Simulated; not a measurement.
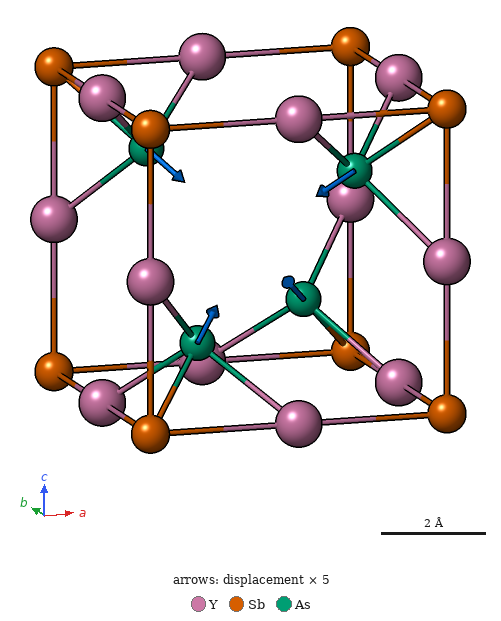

A relaxation of crystalline Y3SbAs4 (built on the VCu3S4 type) (coarse preliminary run). The starting structure is drawn; blue arrows show the displacements (the part carried along by the change of the cell is left out), 5 times their true length.

A ball-and-stick model of the cell of the calculation, seen slightly off an axis.

Case: VCu3S4 type (P-43m, No. 215).

Theory: DFT PBE, scalar-relativistic, plane waves, PAW. Set-up: plane-wave cutoff 420 eV; k-point mesh 4 × 4 × 4; occupations gaussian; smearing width 0.1 eV; no spin polarisation; cell and atoms relaxed; force threshold 0.04 eV/Å; at most 70 steps.

Which element moves most?

Answer. Arsenic: up to 0.21 Å, against 0.00 Å for antimony.

What happened in the run?

Answer. After 3 accepted moves (4 points after the start) the energy has fallen by 5.225 eV per cell of the calculation. The largest force component goes from 2.6 to 0.013 eV/Å. The pressure goes from 24.68 to 0.30 GPa. At 1 point the geometry stayed and the basis and grid were re-selected for the new cell (energy shift of 12.9 meV per cell of the calculation at most each time). The largest moves relative to the cell, 0.21 Å, are those of As atoms. Sb and Y stay in place. The drawn cell changes as follows: a = b = c 6.035 → 6.532 Å (+8.2 %); the volume changes by +26.8 %. Near-neighbour distances that change, for instance: As–Sb 2.456 → 2.868 Å, As–Y 2.565 → 2.842 Å, Sb–Y 3.017 → 3.266 Å. Among the angles between lasting bonds that change: As–Y–As 102.9° → 111.0°, As–Y–As 112.9° → 108.7°, Y–As–Sb 73.8° → 69.8°. The space group stays P-43m (No. 215).

The PBE cell relaxation behind this (8 atoms in its input) took 35 s of wall time on one thread of Intel Xeon 6975P-C (Granite Rapids), with a peak memory of 0.57 GiB. The command was `dft run input.yaml --threads 1 --pin off --max-ram 2560MiB --backend cpu --events-out ev --progress --plain --runs-dir out`. The host was shared with other jobs. The program was a development build.
